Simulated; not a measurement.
# Bands of PtSe₂ on HfS₂, by sheet

One sheet of PtSe₂ on one of HfS₂, each strained by 1.13 % to share one cell. The atoms are relaxed. Colours show on which sheet each state lies. Taken from a PBEsol calculation by the program (a plane-wave cutoff of 420 eV and 12 × 12 × 1 k-points). Zero is the highest filled state on the path.

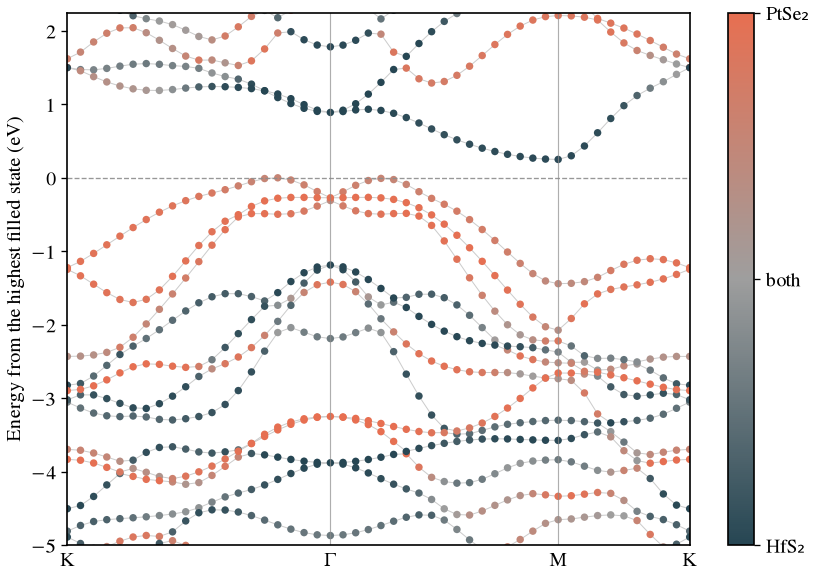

The highest filled state on the path, between Γ and K, about 20 % of the way from Γ, lies mostly on PtSe₂; the lowest empty one, at M, lies mostly on HfS₂. The gap between them is 0.25 eV, which PBEsol as a rule makes too small. Electrons would gather on HfS₂ and holes on PtSe₂: a type-II line-up. The functional's gap error differs between the two materials, which can move close edges past each other. Spin–orbit coupling is left out; a second run with it takes the gap on the mesh from 0.26 to 0.15 eV.

The run (SCF, states at listed k-points, fields at the nuclei and DOS, PBEsol, HfPtSe2S2, 6 atoms, k-mesh 12×12×1, cutoff 420 eV) took 30 s on 4 threads of Arm Neoverse V1, shared host.
